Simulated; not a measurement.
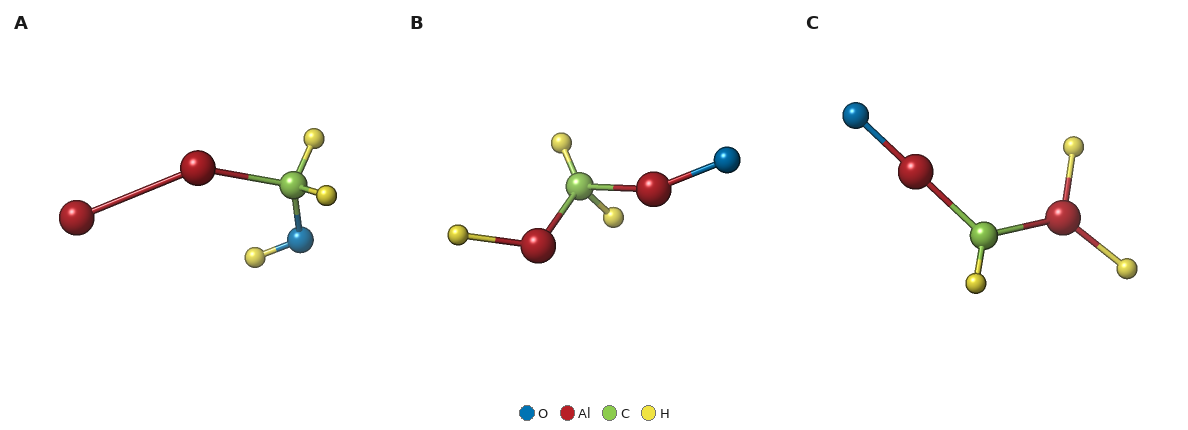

3 stationary structures of one formula. The species has charge −1 and is a spin singlet. Geometries: PBE0-D4/def2-TZVPD. Electronic energies: RHF-CCSD(T) (frozen core)/def2-TZVPPD, without zero-point energy. No frequency run is at hand to confirm each as a minimum. Each is one conformer, not always the lowest.

> Rank them by energy, lowest first.

C is lowest (Cs); B lies 36.7 kJ/mol above it (C1), A lies 246.9 kJ/mol above it (Cs).

Timing: 3 timed runs behind this (CCSD(T)/def2-TZVPPD; inputs of 7 atoms) took 79 s to 4.9 min of wall time each, on 2 threads of Arm Neoverse V2. The hosts were shared with other jobs. The program was a development build.
